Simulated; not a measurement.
CH7BN: several calculations on one system

## 1. Relaxation

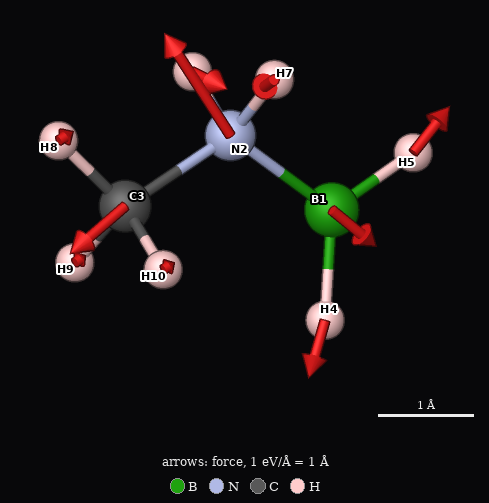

Starting geometry of CH7BN (charge +1) with the computed forces as red arrows. The picture is a ball-and-stick view, seen at a tilt.

The run was meant to prepare an end point of a later path (torsion) calculation, from a guessed geometry; whether the relaxed structure still is that end point isn't judged here.

Computed with RHF/def2-SVP. (no spin polarisation; force threshold 0.015 eV/Å; at most 40 steps)

Q: Is this structure relaxed? If not, where do the atoms go?

A: It isn't relaxed: the largest force vector, on the N atom, is 1.39 eV/Å. The final displacements follow the starting forces only in part (cosine between the two patterns 0.77). The largest moves after the best rigid fit, 0.037 Å, are those of H atoms. By element the largest moves are H 0.037 Å, B 0.026 Å, C 0.022 Å, N 0.015 Å. Some distances before and after: B–N 1.502 → 1.543 Å, B–H 1.164 → 1.185 Å, C–N 1.485 → 1.498 Å, H–N 1.030 → 1.018 Å. Bond angles that change, for instance: H–B–H 123.7° → 127.4°, N–B–H 117.4° → 115.3°. The energy falls by 0.059 eV in 4 accepted moves (5 points after the start). Largest force component: 1.1 eV/Å at the start, 0.0014 eV/Å at the end. The line search rejected the trial step at point 4 of the run, counted from 0. Cost: 14 s on 1 thread of Arm Neoverse N1, on a shared host, peak memory 0.13 GiB.

## 2. Relaxation

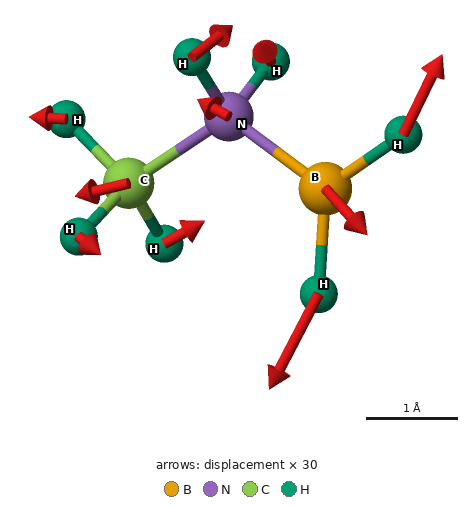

A relaxation of CH$_{7}$BN (charge +1). The starting structure is drawn; red arrows show the displacements, magnified 30 times. The two geometries are superimposed by the best rigid fit.

The picture is a ball-and-stick view, seen at a tilt.

The run was meant to prepare an end point of a later path (torsion) calculation, from a guessed geometry; whether the relaxed structure still is that end point isn't judged here.

Computed with an electronic-structure code, RHF/def2-SVP.

The input:
```yaml
crystal:
  periodic: [false, false, false]
  atoms:
    - { symbol: B, position_ang: [-1.13881, 0.13156, -0.86072] }
    - { symbol: "N", position_ang: [0.11779, 0.50706, -0.12845] }
    - { symbol: C, position_ang: [0.75546, -0.50854, 0.74787] }
    - { symbol: H, position_ang: [-1.57154, -0.93971, -0.72473] }
    - { symbol: H, position_ang: [-1.62615, 0.94291, -1.53815] }
    - { symbol: H, position_ang: [-0.08098, 1.34881, 0.4303] }
    - { symbol: H, position_ang: [0.80597, 0.81975, -0.82801] }
    - { symbol: H, position_ang: [0.06886, -0.82456, 1.53108] }
    - { symbol: H, position_ang: [1.04294, -1.37633, 0.15888] }
    - { symbol: H, position_ang: [1.64785, -0.09082, 1.20812] }
total_charge: 1
basis:
  gaussian: { orbitals: def2-SVP }
hamiltonian:
  xc: hf
relax:
  f_tol: 0.015
  max_steps: 40
```

Launched with:
```bash
dft run input.yaml --threads 1 --pin off --max-ram 2048MiB --backend cpu --events-out ev --progress --plain --runs-dir out
```

> Atoms of which element are displaced furthest, and by how much?

Hydrogen: up to 0.040 Å, against 0.026 Å for boron.

> What happened in the run?

The largest move after the best rigid fit is that of H4, 0.040 Å. Largest moves by element: H 0.040 Å, B 0.026 Å, C 0.022 Å, N 0.015 Å. Some distances before and after: B1–N2 1.502 → 1.543 Å, B1–H5 1.164 → 1.185 Å, B1–H4 1.163 → 1.184 Å, N2–C3 1.485 → 1.498 Å. Bond angles that change, for instance: H4–B1–H5 123.7° → 127.4°, N2–B1–H5 117.4° → 115.2°, N2–C3–H8 110.6° → 108.6°. After 4 accepted moves (5 points after the start) the energy has fallen by 0.060 eV. The largest force component goes from 0.99 to 0.004 eV/Å. The line search rejected the trial step at point 4 of the run, counted from 0.

## 3. Path

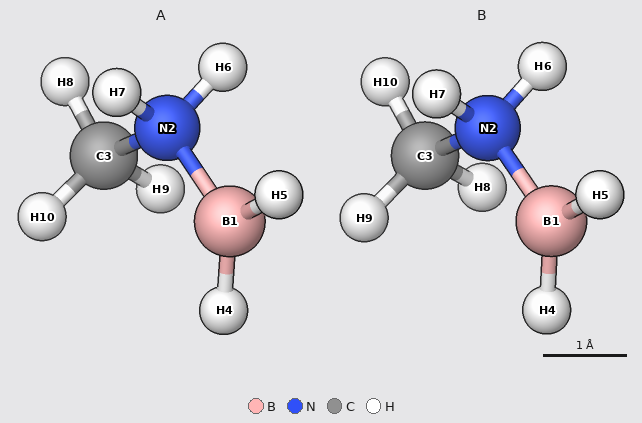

The two relaxed end points of a path for CH$_{7}$BN (charge +1). The picture is a ball-and-stick view, seen from a free direction.

These are results of RHF/def2-SVP, not measurements.

The input:
```yaml
crystal:
  periodic: [false, false, false]
  atoms:
    - { symbol: B, position_ang: [-1.159876, 0.12258, -0.873235] }
    - { symbol: "N", position_ang: [0.129959, 0.507858, -0.119657] }
    - { symbol: C, position_ang: [0.766397, -0.522435, 0.761435] }
    - { symbol: H, position_ang: [-1.573658, -0.975625, -0.71585] }
    - { symbol: H, position_ang: [-1.624107, 0.976842, -1.551269] }
    - { symbol: H, position_ang: [-0.073207, 1.349959, 0.414945] }
    - { symbol: H, position_ang: [0.797653, 0.835956, -0.814572] }
    - { symbol: H, position_ang: [1.656196, -0.099693, 1.217904] }
    - { symbol: H, position_ang: [0.052733, -0.812232, 1.526265] }
    - { symbol: H, position_ang: [1.02792, -1.383209, 0.154033] }
total_charge: 1
basis:
  gaussian: { orbitals: def2-SVP }
hamiltonian:
  xc: hf
neb:
  order_check: false
  images: 5
  f_tol: 0.05
  max_iterations: 60
  initial_path: idpp
  final_atoms:
    - { symbol: B, position_ang: [-1.269914, 0.25104416, -0.66861024] }
    - { symbol: "N", position_ang: [0.21299257, 0.41035429, -0.27432461] }
    - { symbol: C, position_ang: [0.77918353, -0.53704257, 0.73788877] }
    - { symbol: H, position_ang: [-1.87965275, -0.6211867, -0.1497304] }
    - { symbol: H, position_ang: [-1.66643161, 1.03053521, -1.46853254] }
    - { symbol: H, position_ang: [0.34148088, 1.37194381, 0.03404742] }
    - { symbol: H, position_ang: [0.75818147, 0.3731456, -1.13327961] }
    - { symbol: H, position_ang: [0.21584878, -0.43532325, 1.66015382] }
    - { symbol: H, position_ang: [0.68429114, -1.54862585, 0.35586011] }
    - { symbol: H, position_ang: [1.82403, -0.29484371, 0.90652628] }
```

Command:
```bash
dft run input.yaml --threads 1 --pin off --max-ram 2048MiB --backend cpu --events-out ev --progress --plain --runs-dir out
```

**What barrier does the band find between them, and by what path?**

The barrier is about 11.2 kJ/mol in both directions, with image 3 at the top; the ends have the same energy. The motion is a rotation about the N2–C3 bond by about 120°. No bond forms or breaks between the ends. The band is converged. At the top, the vibrational analysis gives one imaginary mode (240i cm⁻¹), as a transition state must have.

Energies of the converged images:

```
image  path (Å)  E (kJ/mol)
    0      0.00         0.0
    1      0.53         2.7
    2      1.05         8.3
    3      1.58        11.2
    4      2.11         8.3
    5      2.63         2.7
    6      3.16         0.0
```

The geometry at the top of the path:

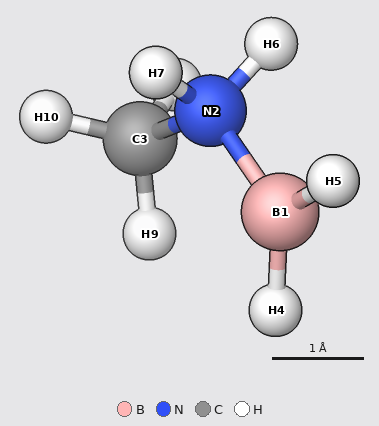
